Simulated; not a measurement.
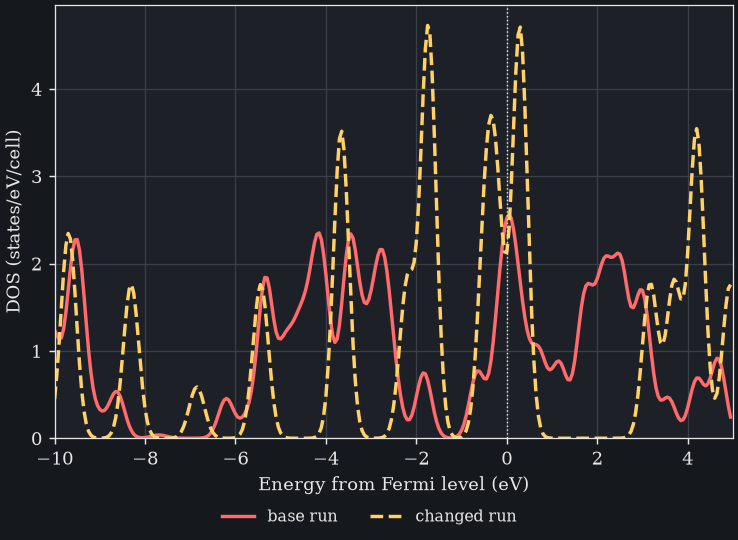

Densities of states of two runs on SbS, space group Fm-3m (No. 225), 2 atoms in the cell, each from its own Fermi level, built from the levels of each run's k mesh with Gaussians 0.4 eV wide, which blur the band edges.

Base run: DFT with r2SCAN, PAW plane waves, no spin polarisation, 5×5×5 k mesh, 500 eV cutoff.

The second run changes scf.mixing.algorithm from the default to broyden, scf.mixing.beta from the default to 0.5, scf.mixing.ndim from the default to 16, scf.lower_state_search from the default to off and kpoints.mp_grid.grid from [5, 5, 5] to [2, 2, 2].

> What do the changes do to the electronic structure?

Both runs have no gap on their mesh. The coarser mesh has fewer levels, so its curve breaks up into taller, sparser peaks. The free energy rises by 410 meV an atom. The changed setting is too loose to trust, so the base run is the one to use.

On the base run: The structure was built from a prototype or by substitution, so it need not be a known phase.

Timing: of two timed runs behind this (inputs of 2 atoms), the shorter needed 1.6 s of wall time and the longer 2 s, on one thread of Intel Xeon Platinum 8488C (Sapphire Rapids). The hosts were shared with other jobs. The program was a development build.
